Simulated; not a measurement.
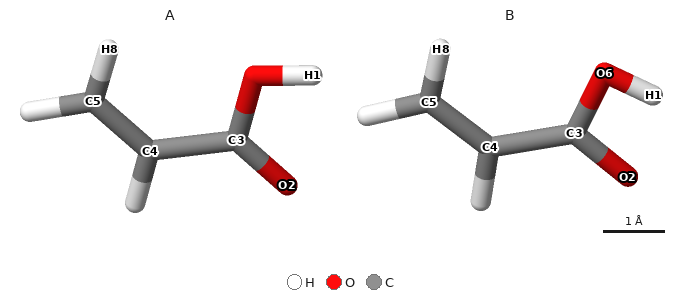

Two geometries of C₃H₄O₂ (started from a transition state, displaced along its imaginary mode), drawn at one scale. One is the start of a relaxation, the other its converged end. A stick model, seen at a tilt.

These are results of RKS PBE0-D4/def2-TZVP, not measurements. (force threshold 0.005 eV/Å; at most 200 steps)

Which geometry has the lower energy?

Answer. Structure A is the relaxed one. After 7 accepted moves (9 points after the start) the energy has fallen by 0.793 eV. Largest force component: 4.7 eV/Å at the start, 0.0027 eV/Å at the end. The line search rejected the trial steps at points 4, 6 of the run, counted from 0. An H atom moves most after the best rigid fit: 0.40 Å. Largest moves by element: H 0.40 Å, O 0.19 Å, C 0.14 Å. Some distances before and after: H–O 0.902 → 0.967 Å, C–C 1.459 → 1.474 Å, C–O 1.210 → 1.204 Å. Bond angles that change, for instance: H–O–C 84.7° → 106.1°, C–C–O 126.0° → 113.8°, O–C–O 110.6° → 122.5°. Cost: 17 s on 4 threads of Arm Neoverse V2, with other jobs on the host.
